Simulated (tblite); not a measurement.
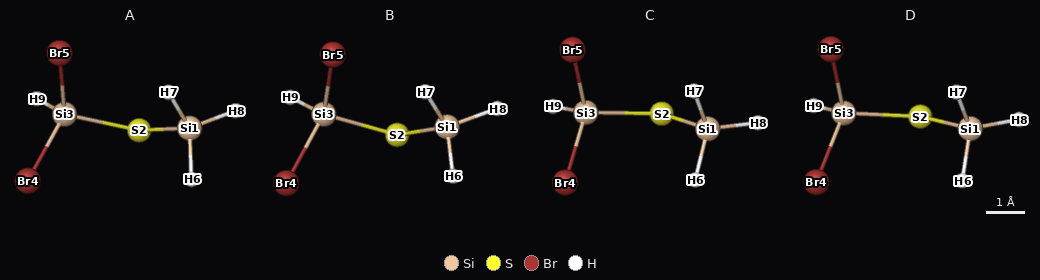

4 geometries from one relaxation of Si2H4SBr2, in shuffled order. A ball-and-stick model, seen at a tilt.

Computed with tblite, GFN2-xTB geometry optimisation, gas phase. 

Q: Order the frames from highest to lowest energy.

A: B, A, D, C. They are steps 0, 16, 34, 58, at +6.83 kcal/mol, +0.90 kcal/mol, +0.45 kcal/mol relative to the last. S2 moves most after the best rigid fit: 0.57 Å. By element the largest moves are S 0.57 Å, Br 0.56 Å, H 0.51 Å, Si 0.09 Å. Some distances before and after: Si3–Br4 2.262 → 2.214 Å, Si3–Br5 2.248 → 2.213 Å, Si3–H9 1.464 → 1.440 Å, Si1–H7 1.477 → 1.457 Å. Bond angles that change, for instance: S2–Si1–H8 113.1° → 100.3°, H6–Si1–H8 108.2° → 115.1°, H6–Si1–H7 107.4° → 112.4°. Among other motions, groups turn about S2–Si3 by about 30°, Si1–S2 by about 30°. After 58 geometry steps the energy has fallen by 6.83 kcal/mol. The run took 0.47 s on 1 thread of Arm Neoverse V1, with other jobs on the host.
